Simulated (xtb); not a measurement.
## Biased frequencies calculation, with input and output: CH$_{4}$FGaO

CH$_{4}$FGaO, computed with GFN1-xTB, GBSA solvent dmso (xtb 6.7.1).

The run did not end well.

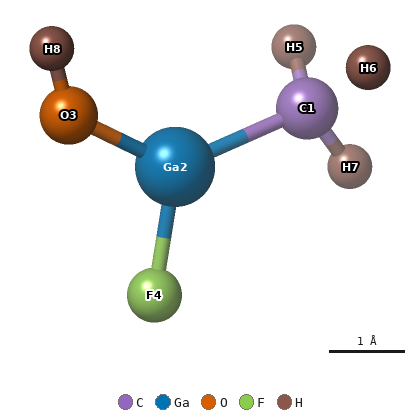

**Figure 1.** The structure as given in the input (ball-and-stick view, seen at a tilt; atoms are numbered from 1 in the order of the input). Sticks mark near contacts. Bond lengths as drawn: C–Ga 2.03 Å, C–H 1.09 Å, F–Ga 1.75 Å, Ga–O 1.73 Å and H–O 0.95 Å.

**What the run reported**

```json
{"quantity": "outcome", "value": "not converged"}
{"quantity": "electrons treated", "value": "24"}
{"quantity": "basis functions", "value": "30"}
{"quantity": "HOMO", "value": "−12.31 eV"}
{"quantity": "LUMO", "value": "−6.91 eV"}
{"quantity": "hardware", "value": "1 thread of Intel Xeon (Granite Rapids), 64 GiB of memory available, shared host"}
{"quantity": "peak memory", "value": "0.069 GiB"}
```

**What went wrong**

Some settings of this run were drawn to be unusual or wrong (broyden_damping set to 0.01 (from 0.2); max_iter set to 10). The run did not converge. Its last values are not results.

**Input (in.coord)**
```
$coord angs
    -1.1182430     0.1845760     0.5383310  C
     0.0122410     0.0998230    -1.1396880  Ga
     1.1813650    -1.0370490    -1.7244970  O
    -0.1182000     1.3794470    -2.3258530  F
    -1.6725680    -0.7441800     0.6521660  H
    -0.1518130     0.3979080     1.8354900  H
    -1.8043480     1.0220800     0.4475710  H
     1.5086920    -1.8574750    -1.3658880  H
$end
```

**File detailed.inp**
```
$scc
   broydamp=0.01
   maxiterations=10
$end
```

Launch command:
```bash
xtb in.coord --gbsa dmso reference --bhess --gfn 1 --input detailed.inp > in.out 2> xtb.err
```

**Log**
```
* xtb version 6.7.1
   ID    Z sym.   atoms
    1    6 C      1
    2   31 Ga     2
    3    8 O      3
    4    9 F      4
    5    1 H      5-8

           -------------------------------------------------
          |                Calculation Setup                |
           -------------------------------------------------

          program call               : xtb in.coord --gbsa dmso reference --bhess --gfn 1 --input detailed.inp
          coordinate file            : in.coord
          omp threads                :                     1

molecular fragmentation (1/2 indicates fragments):
11111211
# atoms in fragment 1/2:     7     1
 fragment masses (1/2) :      119.76        1.01
CMA distance (Bohr)    :   5.786
constraining FC (au)   :  0.0500

           -------------------------------------------------
          |                 G F N 1 - x T B                 |
           -------------------------------------------------

      * Hamiltonian:
        H0-scaling (s, p, d)           1.850000    2.250000    2.000000
        zeta-weighting                 0.000000
      * Dispersion:
        s8                             2.400000
        a1                             0.630000
        a2                             5.000000
        s9                             0.000000
      * Repulsion:
        kExp                           1.500000
        rExp                           1.000000
      * Coulomb:
        alpha                          2.000000
        third order                    atomic
        anisotropic                    false
      * Halogen bond correction:
        rad-scale                      1.300000
        damping                        0.440000

      * Solvation model:               GBSA
        Solvent                        dmso
        Parameter file                 internal GFN1-xTB/GBSA
        Dielectric constant                4.7200E+01
        Reference state                gsolv=reference [X=1]
        Free energy shift                  3.3518E-03 Eh       2.1033E+00 kcal/mol
        Temperature                        2.9815E+02 K
        Density                            1.1000E+00 kg/L
        Solvent mass                       7.8130E+01 g/mol
        Interaction kernel             Still
        Born radius scaling (c1)           1.4775E+00
        Born radii integrator          GBOBC
        Born offset                        1.6583E-02 a0       3.1337E-02 AA
        H-bond correction              true
        Ion screening                  false
        Surface tension                    1.0000E-05 Eh       1.5569E+01 dyn/cm
        Grid points                               230 per atom

          ...................................................
          :                      SETUP                      :
          :.................................................:
          :  # basis functions                  30          :
          :  # atomic orbitals                  29          :
          :  # shells                           17          :
          :  # electrons                        24          :
          :  # halogen bonds                     0          :
          :  max. iterations                    10          :
          :  Hamiltonian                  GFN1-xTB          :
          :  restarted?                      false          :
          :  GBSA solvation                   true          :
          :  PC potential                    false          :
          :  electronic temp.          300.0000000     K    :
          :  accuracy                    1.0000000          :
          :  -> integral cutoff          0.2500000E+02      :
          :  -> integral neglect         0.1000000E-07      :
          :  -> SCF convergence          0.1000000E-05 Eh   :
          :  -> wf. convergence          0.2000000E-04 e    :
          :  Broyden damping             0.0100000          :
          :  net charge                          0          :
          :  unpaired electrons                  0          :
          ...................................................

 iter      E             dE          RMSdq      gap      omega  full diag
   1    -15.4856874 -0.154857E+02  0.625E+00    5.53       0.0  T
   2    -15.4872421 -0.155467E-02  0.619E+00    5.53       1.0  T
   3    -15.4697230  0.175191E-01  0.372E+00    5.36       1.0  T
   4    -15.4137895  0.559335E-01  0.481E+00    5.13       1.0  T
   5    -15.5143092 -0.100520E+00  0.671E-01    5.33       1.0  T
   6    -15.5166262 -0.231697E-02  0.309E-01    5.32       1.0  T
   7    -15.5168952 -0.269022E-03  0.254E-01    5.35       1.0  T
   8    -15.5172818 -0.386558E-03  0.137E-01    5.39       1.0  T
   9    -15.5172720  0.978844E-05  0.140E-01    5.39       1.0  T
  10    -15.5173595 -0.875058E-04  0.256E-02    5.40       1.4  T

   *** convergence criteria cannot be satisfied within 10 iterations ***

         #    Occupation            Energy/Eh            Energy/eV
      -------------------------------------------------------------
         1        2.0000           -0.7946337             -21.6231
       ...           ...                  ...                  ...
         6        2.0000           -0.5282034             -14.3731
         7        2.0000           -0.5182146             -14.1013
         8        2.0000           -0.5099975             -13.8777
         9        2.0000           -0.5028043             -13.6820
        10        2.0000           -0.5015586             -13.6481
        11        2.0000           -0.4916663             -13.3789
        12        2.0000           -0.4523568             -12.3093 (HOMO)
        13                         -0.2539974              -6.9116 (LUMO)
        14                         -0.2167802              -5.8989
        15                         -0.1420360              -3.8650
        16                         -0.1170544              -3.1852
        17                         -0.1111645              -3.0249
       ...                                ...                  ...
        29                          0.8021821              21.8285
      -------------------------------------------------------------
                  HL-Gap            0.1983593 Eh            5.3976 eV
             Fermi-level           -0.3531771 Eh           -9.6104 eV

 SCC (total)                   0 d,  0 h,  0 min,  0.004 sec
 SCC setup                      ...        0 min,  0.000 sec (  3.708%)
 Dispersion                     ...        0 min,  0.000 sec (  0.480%)
 classical contributions        ...        0 min,  0.000 sec (  0.243%)
 integral evaluation            ...        0 min,  0.001 sec ( 26.573%)
 iterations                     ...        0 min,  0.001 sec ( 24.071%)
 molecular gradient             ...        0 min,  0.002 sec ( 43.347%)
 printout                       ...        0 min,  0.000 sec (  1.456%)

########################################################################
[ERROR] Program stopped due to fatal error
-3- Single point calculation terminated
-2- xtb_calculator_singlepoint: Electronic structure method terminated
-1- scf: Self consistent charge iterator did not converge
########################################################################
```

Run time: the xtb run behind this (8 atoms in its input) lasted 0.05 s of wall time on one thread of Intel Xeon 6975P-C (Granite Rapids). The machine was shared with other jobs.
